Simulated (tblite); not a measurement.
**Si2H3ClOF2 (SMILES F[Si](F)(Cl)O[SiH3]) at GFN1-xTB**

Aim: a structure relaxation of Si2H3ClOF2. 

Program for the calculation: tblite 0.8.0.

31 further runs of the same task are left out: 31 set aside as unsound or not needed.

### 1 The structure to begin with

The species is Si2H3ClOF2 (9 atoms), meant as a singlet with charge 0. As SMILES, `F[Si](F)(Cl)O[SiH3]`. The shape is that of a PBE0-D4/def2-TZVP optimisation. This is one conformer, not always the lowest. The run starts from this shape.

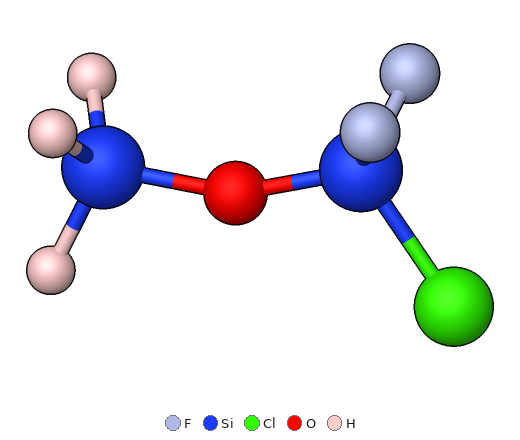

The structure, seen from a chosen angle (fluorine light blue, silicon blue, chlorine green, oxygen red, hydrogen pink).

### 2 A structure relaxation at GFN1-xTB

File start.xyz:

```xyz
9

F     -2.046900    -1.352700     0.128700
Si    -0.915500    -0.877500    -0.857200
F     -0.052000    -2.145300    -1.210900
Cl    -1.768000    -0.179600    -2.539600
O     -0.014600     0.237100    -0.174900
Si     1.002300     0.917500     0.924500
H      1.264200     2.309300     0.493500
H      2.264800     0.141900     0.961400
H      0.354200     0.902900     2.257400
```

File xtb_job.py:

```python
"""GFN1-xTB geometry optimisation"""
import json
import numpy as np
from tblite.interface import Calculator
from tblite.interface import symbols_to_numbers
from scipy.optimize import minimize

symbols = list(map(str, np.loadtxt("start.xyz", skiprows=2, usecols=0, dtype=str, ndmin=1)))
numbers = np.array(symbols_to_numbers(symbols))
positions = np.loadtxt("start.xyz", skiprows=2, usecols=(1, 2, 3), ndmin=2) / 0.5291772

calculator = Calculator("GFN1-xTB", numbers, positions, charge=0, uhf=0)
calculator.set("verbosity", 0)
calculator.set("accuracy", 0.01)
last, frames, energies, grads = [None], [], [], []

def fun(x):
    calculator.update(x.reshape(-1, 3))
    last[0] = calculator.singlepoint(last[0])
    return float(last[0].get('energy')), last[0].get('gradient').ravel()

def show(x):
    e, g = fun(x)
    frames.append(x.reshape(-1, 3).tolist())
    energies.append(e)
    grads.append(g.reshape(-1, 3).tolist())
    print(f"{len(energies) - 1:4d} {e:16.9f} {np.abs(g).max():12.3e} {np.linalg.norm(g):12.3e}")

print("step      energy/Eh       max grad     grad norm")
show(positions.ravel())
opt = minimize(fun, positions.ravel(), jac=True, method="BFGS", callback=show, options={"gtol": 3e-05, "maxiter": 500})
print("converged:", opt.success, "-", opt.message)
fun(opt.x)
wfn = last[0]
final = opt.x.reshape(-1, 3)
print("final geometry (angstrom)")
for s, p in zip(symbols, final * 0.529177210903):
    print(f"{s:<2} {p[0]:12.6f} {p[1]:12.6f} {p[2]:12.6f}")
print(f"total energy: {wfn.get('energy') * 627.5095:.8f} kcal/mol")
eps = np.atleast_2d(wfn.get("orbital-energies")) * 27.211386
occ = np.atleast_2d(wfn.get("orbital-occupations"))
filled = occ.sum(axis=0) if eps.shape[0] == 1 else occ[0]
homo = np.nonzero(filled > 0.5)[0].max()
print(f"HOMO {eps[0, homo]:.4f} eV")
if homo + 1 < eps.shape[1]:
    print(f"LUMO {eps[0, homo + 1]:.4f} eV, gap {eps[0, homo + 1] - eps[0, homo]:.4f} eV")
mu = wfn.get("dipole") * 2.541746
print(f"|mu|: {np.linalg.norm(mu):.4f} D, components " + " ".join(f"{c:.4f}" for c in mu))
q = wfn.get("charges")
print("Charges:", " ".join(f"{s}{i + 1}={c:+.4f}" for i, (s, c) in enumerate(zip(symbols, q))))
out = {k: np.asarray(wfn.get(k)).tolist() for k in ("energy", "gradient", "charges", "dipole", "orbital-energies", "orbital-occupations")}
out.update(symbols=symbols, positions=(positions * 0.529177210903).tolist(), final=final.tolist(), frames=frames, step_energies=energies, grads=grads, success=bool(opt.success))
json.dump(out, open("results.json", "w"))
```

Started as:

```
$ python xtb_job.py
```

Log:

```text
step      energy/Eh       max grad     grad norm
   0    -24.934578046    3.133e-02    6.301e-02
   1    -24.937332336    1.399e-02    3.009e-02
   2    -24.938491665    6.981e-03    1.563e-02
   3    -24.938817980    7.540e-03    1.229e-02
   4    -24.939030206    6.286e-03    9.894e-03
   5    -24.939185994    4.248e-03    8.630e-03
   6    -24.939319786    2.674e-03    8.263e-03
   7    -24.939432336    3.367e-03    7.535e-03
   8    -24.939517243    2.463e-03    6.128e-03
   9    -24.939575919    2.185e-03    5.531e-03
  10    -24.939633795    2.606e-03    6.374e-03
  11    -24.939725189    4.465e-03    8.364e-03
  12    -24.939868628    5.803e-03    1.034e-02
  13    -24.940064306    5.402e-03    1.070e-02
  14    -24.940207243    3.054e-03    8.622e-03
  15    -24.940320571    2.439e-03    6.773e-03
  16    -24.940399600    3.519e-03    6.658e-03
  17    -24.940477531    3.351e-03    6.756e-03
  18    -24.940557875    2.030e-03    6.103e-03
  19    -24.940624417    2.755e-03    5.432e-03
  20    -24.940681831    3.440e-03    5.938e-03
  21    -24.940766655    3.767e-03    7.427e-03
  22    -24.940896130    3.390e-03    8.648e-03
  23    -24.941032121    2.672e-03    7.679e-03
  24    -24.941109099    2.082e-03    4.815e-03
  25    -24.941145493    9.442e-04    2.452e-03
  26    -24.941154211    8.993e-04    2.367e-03
  27    -24.941167875    1.155e-03    2.589e-03
  28    -24.941188335    1.215e-03    2.706e-03
  29    -24.941207161    8.437e-04    2.024e-03
  30    -24.941214993    3.650e-04    1.090e-03
  31    -24.941217012    3.145e-04    8.104e-04
  32    -24.941218045    2.736e-04    7.825e-04
  33    -24.941219670    2.939e-04    7.838e-04
  34    -24.941221874    3.245e-04    7.322e-04
  35    -24.941223207    2.435e-04    5.025e-04
  36    -24.941223692    9.381e-05    2.488e-04
  37    -24.941223780    7.918e-05    1.734e-04
  38    -24.941223828    7.620e-05    1.609e-04
  39    -24.941223902    7.073e-05    1.841e-04
  40    -24.941224004    1.074e-04    2.226e-04
  41    -24.941224098    1.163e-04    2.009e-04
  42    -24.941224153    7.803e-05    1.185e-04
  43    -24.941224170    3.155e-05    6.874e-05
  44    -24.941224178    3.821e-05    6.448e-05
  45    -24.941224187    4.559e-05    7.390e-05
  46    -24.941224200    4.321e-05    8.161e-05
  47    -24.941224213    3.444e-05    6.495e-05
  48    -24.941224220    1.477e-05    2.854e-05
converged: True - Optimization terminated successfully.
final geometry (angstrom)
F     -2.140475    -1.432486     0.033953
Si    -0.954304    -0.929767    -0.884834
F     -0.152139    -2.227164    -1.305767
Cl    -1.654837     0.019597    -2.487652
O      0.043855     0.012260     0.037895
Si     1.037414     0.939764     0.963064
H      1.128467     2.242506     0.333324
H      2.331712     0.290939     1.009902
H      0.448807     1.037951     2.283015
total energy: -15650.85513944 kcal/mol
HOMO -12.3591 eV
LUMO -5.1535 eV, gap 7.2056 eV
|mu|: 1.0825 D, components 0.3284 1.0244 -0.1204
Charges: F1=-0.2206 Si2=+0.6469 F3=-0.2206 Cl4=-0.0242 O5=-0.3538 Si6=+0.3840 H7=-0.0743 H8=-0.0687 H9=-0.0687
```

Run time: 3 s. Hardware: 1 thread of Intel Xeon at 2.50GHz (Skylake/Cascade Lake), shared host; peak memory 0.085 GiB.

Step by step:

```
step  energy from the first frame kept (eV)  largest force (eV/Å)
   0                                 0.0000                2.2317
   2                                -0.1065                0.4213
   4                                -0.1212                0.3623
   6                                -0.1290                0.1827
   8                                -0.1344                0.1641
  10                                -0.1376                0.1543
  12                                -0.1440                0.3699
  14                                -0.1532                0.2501
  16                                -0.1584                0.2286
  18                                -0.1627                0.1648
  20                                -0.1661                0.2004
  22                                -0.1719                0.2479
  24                                -0.1777                0.1339
  26                                -0.1789                0.0557
  28                                -0.1799                0.0736
  30                                -0.1806                0.0309
  32                                -0.1807                0.0195
  34                                -0.1808                0.0201
  36                                -0.1808                0.0056
  38                                -0.1808                0.0043
  40                                -0.1808                0.0075
  42                                -0.1809                0.0053
  44                                -0.1809                0.0021
  46                                -0.1809                0.0025
  48                                -0.1809                0.0010
```

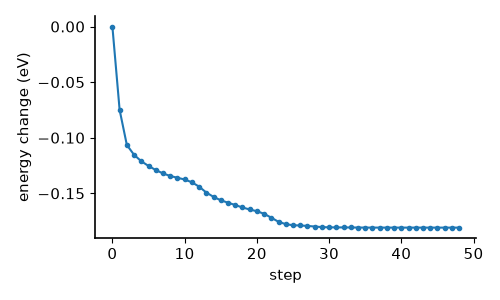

Energy along the run.

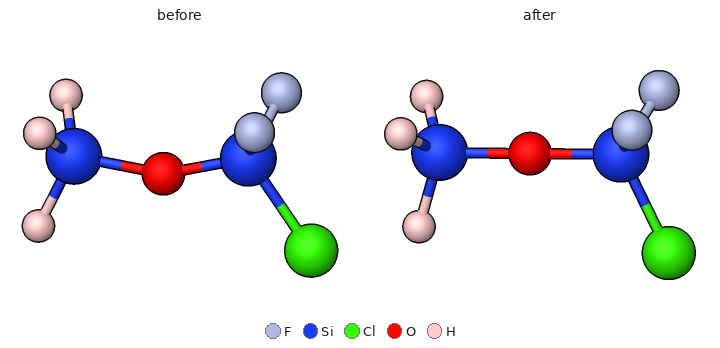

Before and after, at one scale.

After the run. Bond lengths: F1–Si2 1.582 Å, Si2–F3 1.582 Å, Si2–Cl4 1.990 Å, Si2–O5 1.654 Å, O5–Si6 1.644 Å, Si6–H7 1.450 Å, Si6–H8 1.449 Å, Si6–H9 1.449 Å. Some angles: F1–Si2–F3 105.9°, F1–Si2–Cl4 110.8°, F1–Si2–O5 108.0°, F3–Si2–Cl4 110.8°, F3–Si2–O5 108.0°, Cl4–Si2–O5 113.0°, Si2–O5–Si6 179.6°, O5–Si6–H7 107.5°, O5–Si6–H8 107.8°, O5–Si6–H9 107.8°.

### 3 Summary of results

Level: GFN1-xTB.

| quantity | value |
| --- | --- |
| total energy at the end | -24.94122 Eh |
| dipole moment | 1.08 D |
| HOMO energy | -12.36 eV |
| LUMO energy | -5.15 eV |
| HOMO–LUMO gap | 7.21 eV |

What this shows: At the final geometry: Bond lengths: F1–Si2 1.582 Å, Si2–F3 1.582 Å, Si2–Cl4 1.990 Å, Si2–O5 1.654 Å, O5–Si6 1.644 Å, Si6–H7 1.450 Å, Si6–H8 1.449 Å, Si6–H9 1.449 Å. Some angles: F1–Si2–F3 105.9°, F1–Si2–Cl4 110.8°, F1–Si2–O5 108.0°, F3–Si2–Cl4 110.8°, F3–Si2–O5 108.0°, Cl4–Si2–O5 113.0°, Si2–O5–Si6 179.6°, O5–Si6–H7 107.5°, O5–Si6–H8 107.8°, O5–Si6–H9 107.8°. The optimisation took 48 steps and changed the energy by -0.181 eV. Mulliken charges run from -0.35 on O5 to +0.65 on Si2.
